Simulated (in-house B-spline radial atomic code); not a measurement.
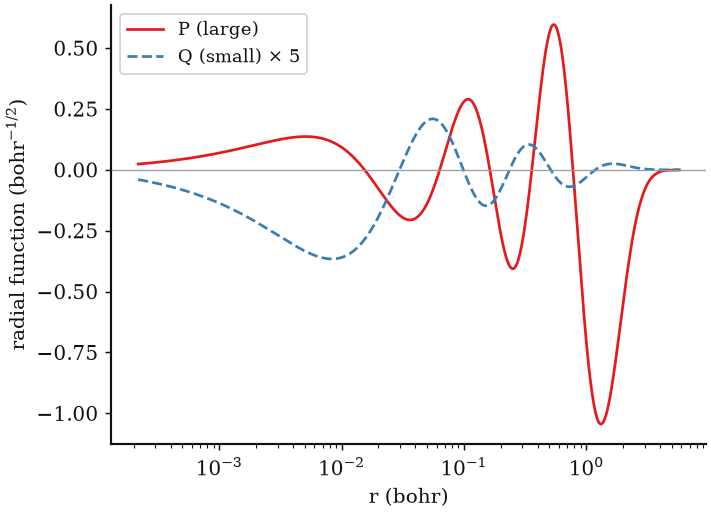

The U⁷⁺ ion; electrons: [Xe] 4f14 5d10 6s2 6p5 (open shells shared over both j by 2j + 1). Theory: Dirac-Hartree-Fock, average of configuration, Fermi nucleus, basis-set limit (computed with an in-house B-spline radial code).

The plot shows the large and small radial components of the 6s1/2 spinor.

What does the plot show?

The spinor has κ = −1: the large component has l = 0 and 5 radial nodes (r = 0.0154, 0.0634, 0.163, 0.359 and 0.779 bohr), the small one has l = 1. The small component carries 0.033 % of the norm; ⟨r⟩ = 1.40 bohr and the eigenvalue is −138.5 eV.

Run time: a run of the calculation behind this took 1.7 s of wall time on one thread (processor not recorded).
